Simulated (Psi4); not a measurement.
# Excited-state calculation, with input and output: P₂

P₂ (diphosphorus), SMILES P#P, computed with TDA (BHLYP)/cc-pVDZ, RKS (Psi4 1.11).

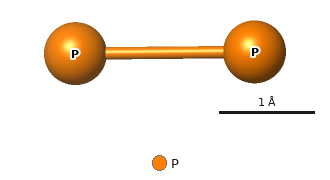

**Figure 1.** The structure (ball-and-stick view, seen on its broad side). Bond lengths as drawn: P–P 1.89 Å.

The input (calc.inp)
```python
memory 1.6 GB

molecule mol {
  0 1
  P      0.000000     0.000000     0.000000
  P      0.000000     0.000000     1.893400
  symmetry c1
}

set {
  basis cc-pVDZ
  reference rks
  puream true
  scf_type pk
  dft_radial_points 99
  dft_spherical_points 590
  save_jk true
}

from psi4.driver.procrouting.response.scf_response import tdscf_excitations
result, w = energy("bhhlyp", return_wfn=True)
states = tdscf_excitations(w, states=12, tda=True)
print_variables()
```

Machine: 1 thread of Intel Xeon @ 2.50GHz (Skylake/Cascade Lake), 16 GiB of memory available, shared host.

Command:
```bash
psi4 -i calc.inp -o calc.out -n 1
```

What the program printed
```
Psi4 1.11 release

   => Loading Basis Set <=

    Name: CC-PVDZ
    Role: ORBITAL
    Keyword: BASIS

         ---------------------------------------------------------
                                   SCF
                              RKS Reference
                        1 Threads,   1525 MiB Core
         ---------------------------------------------------------

  ==> Geometry <==

    Molecular point group: c1
    Full point group: D_inf_h

    Geometry (in Angstrom), charge = 0, multiplicity = 1:

       Center              X                  Y                   Z               Mass
    ------------   -----------------  -----------------  -----------------  -----------------
         P            0.000000000000     0.000000000000    -0.946700000000    30.973761998420
         P            0.000000000000     0.000000000000     0.946700000000    30.973761998420

  Running in c1 symmetry.

  Rotational constants: A = ************  B =      0.30363  C =      0.30363 [cm^-1]
  Rotational constants: A = ************  B =   9102.66359  C =   9102.66359 [MHz]
  Nuclear repulsion =   62.884162036944126

  Charge       = 0
  Multiplicity = 1
  Electrons    = 30
  Nalpha       = 15
  Nbeta        = 15

  ==> Algorithm <==

  SCF Algorithm Type is PK.
  DIIS enabled.
  MOM disabled.
  Fractional occupation disabled.
  Guess Type is SAD.
  Energy threshold   = 1.00e-06
  Density threshold  = 1.00e-06
  Integral threshold = 1.00e-12

  ==> Primary Basis <==

  Basis Set: CC-PVDZ
    Blend: CC-PVDZ
    Number of shells: 16
    Number of basis functions: 36
    Number of Cartesian functions: 38
    Spherical Harmonics?: true
    Max angular momentum: 2

  ==> DFT Potential <==

   => LibXC <=

    Version 7.1.2

   => Composite Functional: BHANDHLYP <=

    BHandHLYP Hyb-GGA Exchange-Correlation Functional

    Defined through Gaussian implementation.

    Deriv               =              1
    GGA                 =           TRUE
    Meta                =          FALSE

    Exchange Hybrid     =           TRUE
    MP2 Hybrid          =          FALSE

   => Exchange Functionals <=

    0.5000         Becke 88

   => Exact (HF) Exchange <=

    0.5000               HF

   => Correlation Functionals <=

    1.0000   Lee, Yang & Parr

   => LibXC Density Thresholds  <==

    XC_HYB_GGA_XC_BHANDHLYP:  1.00E-15

   => Molecular Quadrature <=

    Radial Scheme          =       TREUTLER
    Pruning Scheme         =           NONE
    Nuclear Scheme         =       TREUTLER

    Blocking Scheme        =         OCTREE
    BS radius alpha        =              1
    Pruning alpha          =              1
    Radial Points          =             99
    Spherical Points       =            590
    Total Points           =         105512
    Total Blocks           =            866
    Max Points             =            255
    Max Functions          =             36
    Weights Tolerance      =       1.00E-15

  ==> Integral Setup <==

  Using in-core PK algorithm.
   Calculation information:
      Number of atoms:                   2
      Number of AO shells:              16
      Number of primitives:            100
      Number of atomic orbitals:        38
      Number of basis functions:        36

      Integral cutoff                 1.00e-12
      Number of threads:                 1

  Performing in-core PK
  Using 444222 doubles for integral storage.
  We computed 9316 shell quartets total.
  Whereas there are 9316 unique shell quartets.

  ==> DiskJK: Disk-Based J/K Matrices <==

    J tasked:                  Yes
    K tasked:                  Yes
    wK tasked:                  No
    Memory [MiB]:             1034
    Schwarz Cutoff:          1E-12

  Cached 100.0% of DFT collocation blocks in 0.107 [GiB].

  Minimum eigenvalue in the overlap matrix is 1.1463303057E-02.
  Reciprocal condition number of the overlap matrix is 3.7940016138E-03.
    Using symmetric orthogonalization.

  ==> Pre-Iterations <==

  SCF Guess: Superposition of Atomic Densities via on-the-fly atomic UHF (no occupation information).

   -------------------------
    Irrep   Nso     Nmo
   -------------------------
     A         36      36
   -------------------------
    Total      36      36
   -------------------------

  ==> Iterations <==

                        Total Energy        Delta E     RMS |[F,P]|

   @RKS iter SAD:  -682.26066620542065   -6.82261e+02   0.00000e+00
   @RKS iter   1:  -682.66813291051301   -4.07467e-01   4.38143e-03 ADIIS/DIIS
   @RKS iter   2:  -682.68160768230189   -1.34748e-02   2.14254e-03 ADIIS/DIIS
   @RKS iter   3:  -682.68603216120050   -4.42448e-03   1.68246e-04 ADIIS/DIIS
   @RKS iter   4:  -682.68605992456162   -2.77634e-05   1.67772e-05 DIIS
   @RKS iter   5:  -682.68606035492337   -4.30362e-07   1.05803e-06 DIIS
   @RKS iter   6:  -682.68606035722701   -2.30364e-09   8.96399e-08 DIIS
  Energy and wave function converged.

  ==> Post-Iterations <==

   Electrons on quadrature grid:
      Ntotal   =   29.9999997438 ; deviation = -2.562e-07

    Orbital Energies [Eh]
    ---------------------

    Doubly Occupied:

       1A    -78.207903     2A    -78.207900     3A     -6.939337
       4A     -6.938862     5A     -4.998476     6A     -4.998476
       7A     -4.998254     8A     -4.998254     9A     -4.997470
      10A     -4.995276    11A     -0.774720    12A     -0.523724
      13A     -0.341239    14A     -0.322370    15A     -0.322370

    Virtual:

      16A     -0.053317    17A     -0.053317    18A      0.128490
      19A      0.289217    20A      0.383959    21A      0.383959
      22A      0.417617    23A      0.462876    24A      0.473971
      25A      0.473971    26A      0.506897    27A      0.506897
      28A      0.527706    29A      0.527706    30A      0.621976
      31A      0.621976    32A      0.669025    33A      0.831948
      34A      0.872547    35A      0.872547    36A      1.251393

    Final Occupation by Irrep:
              A
    DOCC [    15 ]
    NA   [    15 ]
    NB   [    15 ]

  @RKS Final Energy:  -682.68606035722701

   => Energetics <=

    Nuclear Repulsion Energy =             62.8841620369441259
    One-Electron Energy =               -1068.9688048978725874
    Two-Electron Energy =                 347.2253851344892723
    DFT Exchange-Correlation Energy =     -23.8268026307877889
    Empirical Dispersion Energy =           0.0000000000000000
    VV10 Nonlocal Energy =                  0.0000000000000000
    Total Energy =                       -682.6860603572270065

Computation Completed

Properties will be evaluated at   0.000000,   0.000000,   0.000000 [a0]

Properties computed using the SCF density matrix

 Multipole Moments:

 ------------------------------------------------------------------------------------
     Multipole            Electronic (a.u.)      Nuclear  (a.u.)        Total (a.u.)
 ------------------------------------------------------------------------------------

 L = 1.  Multiply by 2.5417464519 to convert [e a0] to [Debye]
 Dipole X            :         -0.0000000            0.0000000           -0.0000000
 Dipole Y            :         -0.0000000            0.0000000           -0.0000000
 Dipole Z            :          0.0000000            0.0000000            0.0000000
 Magnitude           :                                                    0.0000000

 ------------------------------------------------------------------------------------

	total time  =          3 seconds =       0.05 minutes

******************************************************************************************
**********                               WARNING                                **********
**********       The names of excited state variables changed between 1.5       **********
**********     and 1.6. For a quick solution, remove the symmetry specifier     **********
**********   from the variable name. For full details, see 'Notes on Psivars'   **********
**********                        in the documentation.                         **********
******************************************************************************************

         ---------------------------------------------------------
                         TDSCF excitation energies
         ---------------------------------------------------------

  ==> Options <==

     Residual threshold  : 1.0000e-04
     Initial guess       : denominators
     Reference           : RHF
     Solver type         : TDA (Davidson)

  ==> Requested Excitations <==

      12 singlet states with A symmetry

  ==> Seeking the lowest 12 singlet states with A symmetry

                         Generalized Davidson Solver

  ==> Options <==

    Max number of iterations        = 60
    Eigenvector tolerance           = 1.0000e-04
    Max number of expansion vectors = 2400

  => Iterations <=
                           Max[D[value]]     Max[|R|]   # vectors
  DavidsonSolver iter   1:   4.83080e-01  8.61790e-02     48
  DavidsonSolver iter   2:   1.44976e-02  8.95169e-03     60
  DavidsonSolver iter   3:   4.10001e-05  9.31693e-04     72
  DavidsonSolver iter   4:   3.39222e-07  6.77401e-05     80      Converged

******************************************************************************************
**********                               WARNING                                **********
**********  Length-gauge rotatory strengths are **NOT** gauge-origin invariant  **********
******************************************************************************************

                                    Excitation Energy         Total Energy        Oscillator Strength             Rotatory Strength
     #   Sym: GS->ES (Trans)        au              eV              au          au (length)    au (velocity)    au (length)    au (velocity)
    ---- -------------------- --------------- --------------- --------------- --------------- --------------- --------------- ---------------
     1        A->A (1 A)       0.12764         3.47331        -682.55842       0.0000          0.0000         -0.0000          0.0000
     2        A->A (1 A)       0.14057         3.82505        -682.54549       0.0000          0.0000          0.0000         -0.0000
     3        A->A (1 A)       0.14057         3.82505        -682.54549       0.0000          0.0000          0.0000         -0.0000
     4        A->A (1 A)       0.16524         4.49636        -682.52082       0.0000          0.0000          0.0000          0.0000
     5        A->A (1 A)       0.16524         4.49636        -682.52082       0.0000          0.0000          0.0000         -0.0000
     6        A->A (1 A)       0.26969         7.33865        -682.41637       0.2901          0.0408          0.0000         -0.0000
     7        A->A (1 A)       0.32997         8.97895        -682.35609       0.0000          0.0000          0.0000         -0.0000
     8        A->A (1 A)       0.32997         8.97895        -682.35609       0.0000          0.0000          0.0000         -0.0000
     9        A->A (1 A)       0.37993         10.33829       -682.30614       0.2010          0.0653         -0.0000         -0.0000
     10       A->A (1 A)       0.37993         10.33829       -682.30614       0.2010          0.0653         -0.0000         -0.0000
     11       A->A (1 A)       0.44627         12.14367       -682.23979       4.7131          1.4912         -0.0000         -0.0000
     12       A->A (1 A)       0.48253         13.13031       -682.20353       0.3318          0.1505         -0.0000         -0.0000

Contributing excitations
Only contributions with abs(coeff) > 1.00e-01 will be printed:

Excited State    1 (1 A):   0.12764 au   356.96 nm f = 0.0000
  Sums of squares: Xssq =  1.000000e+00
     14a  ->  16a     0.189943 ( 3.608%)
     14a  ->  17a    -0.680299 (46.281%)
     15a  ->  16a     0.680299 (46.281%)
     15a  ->  17a     0.189943 ( 3.608%)

Excited State    2 (1 A):   0.14057 au   324.14 nm f = 0.0000
  Sums of squares: Xssq =  1.000000e+00
     14a  ->  16a    -0.612184 (37.477%)
     14a  ->  17a    -0.352701 (12.440%)
     15a  ->  16a    -0.352701 (12.440%)
     15a  ->  17a     0.612184 (37.477%)

Excited State    3 (1 A):   0.14057 au   324.14 nm f = 0.0000
  Sums of squares: Xssq =  1.000000e+00
     14a  ->  16a    -0.352701 (12.440%)
     14a  ->  17a     0.612184 (37.477%)
     15a  ->  16a     0.612184 (37.477%)
     15a  ->  17a     0.352701 (12.440%)

Excited State    4 (1 A):   0.16524 au   275.74 nm f = 0.0000
  Sums of squares: Xssq =  1.000000e+00
     13a  ->  16a     0.962936 (92.725%)
     13a  ->  17a     0.245162 ( 6.010%)

Excited State    5 (1 A):   0.16524 au   275.74 nm f = 0.0000
  Sums of squares: Xssq =  1.000000e+00
     13a  ->  16a    -0.245162 ( 6.010%)
     13a  ->  17a     0.962936 (92.725%)

Excited State    6 (1 A):   0.26969 au   168.95 nm f = 0.2901
  Sums of squares: Xssq =  1.000000e+00
     13a  ->  18a    -0.578134 (33.424%)
     13a  ->  23a    -0.110349 ( 1.218%)
     14a  ->  16a    -0.542977 (29.482%)
     14a  ->  17a    -0.151602 ( 2.298%)
     15a  ->  16a     0.151602 ( 2.298%)
     15a  ->  17a    -0.542977 (29.482%)

Excited State    7 (1 A):   0.32997 au   138.08 nm f = 0.0000
  Sums of squares: Xssq =  1.000000e+00
     14a  ->  18a    -0.873265 (76.259%)
     15a  ->  18a    -0.476116 (22.669%)

Excited State    8 (1 A):   0.32997 au   138.08 nm f = 0.0000
  Sums of squares: Xssq =  1.000000e+00
     14a  ->  18a     0.476116 (22.669%)
     15a  ->  18a    -0.873265 (76.259%)

Excited State    9 (1 A):   0.37993 au   119.93 nm f = 0.2010
  Sums of squares: Xssq =  1.000000e+00
     12a  ->  16a    -0.121599 ( 1.479%)
     12a  ->  17a    -0.951518 (90.539%)
     15a  ->  19a    -0.191934 ( 3.684%)

Excited State   10 (1 A):   0.37993 au   119.93 nm f = 0.2010
  Sums of squares: Xssq =  1.000000e+00
     12a  ->  16a    -0.951518 (90.539%)
     12a  ->  17a     0.121599 ( 1.479%)
     14a  ->  19a    -0.191933 ( 3.684%)

Excited State   11 (1 A):   0.44627 au   102.10 nm f = 4.7131
  Sums of squares: Xssq =  1.000000e+00
     12a  ->  22a    -0.153324 ( 2.351%)
     13a  ->  18a    -0.798236 (63.718%)
     13a  ->  23a     0.200609 ( 4.024%)
     14a  ->  16a     0.353994 (12.531%)
     15a  ->  17a     0.353994 (12.531%)

Excited State   12 (1 A):   0.48253 au   94.43 nm f = 0.3318
  Sums of squares: Xssq =  1.000000e+00
     12a  ->  17a     0.162505 ( 2.641%)
     13a  ->  20a     0.116563 ( 1.359%)
     14a  ->  19a    -0.373297 (13.935%)
     15a  ->  19a    -0.883422 (78.043%)

******************************************************************************************
**********                               WARNING                                **********
**********       The names of excited state variables changed between 1.5       **********
**********     and 1.6. For a quick solution, remove the symmetry specifier     **********
**********   from the variable name. For full details, see 'Notes on Psivars'   **********
**********                        in the documentation.                         **********
******************************************************************************************

  Variable Map:
  ----------------------------------------------------------------------------
  "CURRENT ENERGY"              =>    -682.686060357227
  "CURRENT REFERENCE ENERGY"    =>    -682.686060357227
  "DD SOLVATION ENERGY"         =>       0.000000000000
  "DFT FUNCTIONAL TOTAL ENERGY" =>    -682.686060357227
  "DFT TOTAL ENERGY"            =>    -682.686060357227
  "DFT VV10 ENERGY"             =>       0.000000000000
  "DFT XC ENERGY"               =>     -23.826802630788
  "GRID ELECTRONS ALPHA"        =>      14.999999871899
  "GRID ELECTRONS BETA"         =>      14.999999871899
  "GRID ELECTRONS TOTAL"        =>      29.999999743798
  "NUCLEAR REPULSION ENERGY"    =>      62.884162036944
  "ONE-ELECTRON ENERGY"         =>   -1068.968804897873
  "PCM POLARIZATION ENERGY"     =>       0.000000000000
  "PE ENERGY"                   =>       0.000000000000
  "SCF ITERATION ENERGY"        =>    -682.686060357227
  "SCF ITERATIONS"              =>       6.000000000000
  "SCF TOTAL ENERGY"            =>    -682.686060357227
  "TWO-ELECTRON ENERGY"         =>     347.225385134489
  "XC GRID RADIAL POINTS"       =>      99.000000000000
  "XC GRID SPHERICAL POINTS"    =>     590.000000000000
  "XC GRID TOTAL POINTS"        =>  105512.000000000000

  Array Variable Map:
  ----------------------------------------------------------------------------
  "CURRENT DIPOLE"              =>      -0.000000000000 ... 0.000000000003 1 by 3
  "SCF DIPOLE"                  =>      -0.000000000000 ... 0.000000000003 1 by 3
  "SCF TOTAL ENERGIES"          =>    -682.260666205421 ... -682.686060357227 1 by 7

    Psi4 run time: 0:00:10.36
```

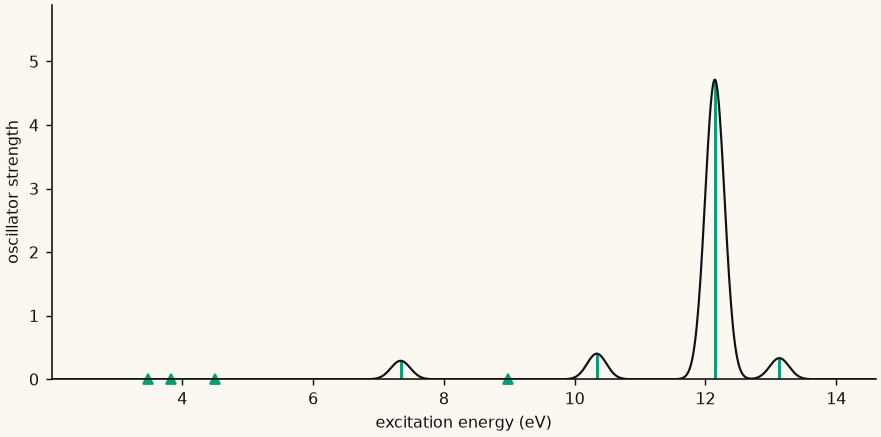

**Figure 2.** Computed excitations as sticks (degenerate states added up, dark ones marked on the axis), with a Gaussian envelope of 0.35 eV full width at half maximum, scaled to the tallest. Of the 12 states the lowest lies at 3.47 eV (f = 0.000); the strongest line is at 12.14 eV, or 102 nm (f = 4.713).

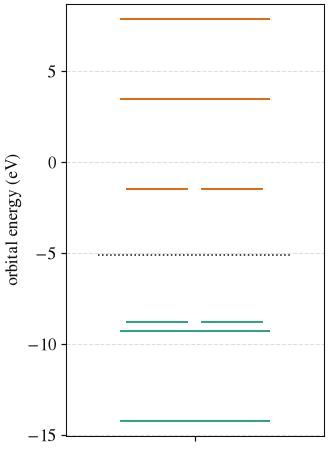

**Figure 3.** Orbital energies near the frontier; the dotted line parts filled from empty levels, and levels within 0.02 eV of each other stand side by side. Highest filled −8.77 eV, lowest empty −1.45 eV, 7.32 eV apart.

Results in brief

| quantity | value |
| --- | --- |
| outcome | converged |
| total energy | −682.686060 hartree |
| basis functions | 36 |
| HOMO | −8.77 eV |
| LUMO | −1.45 eV |
| dipole moment | 0.00 D |
| lowest excitation | 3.47 eV |
| wall time | 12 s |
| peak memory | 0.41 GiB |
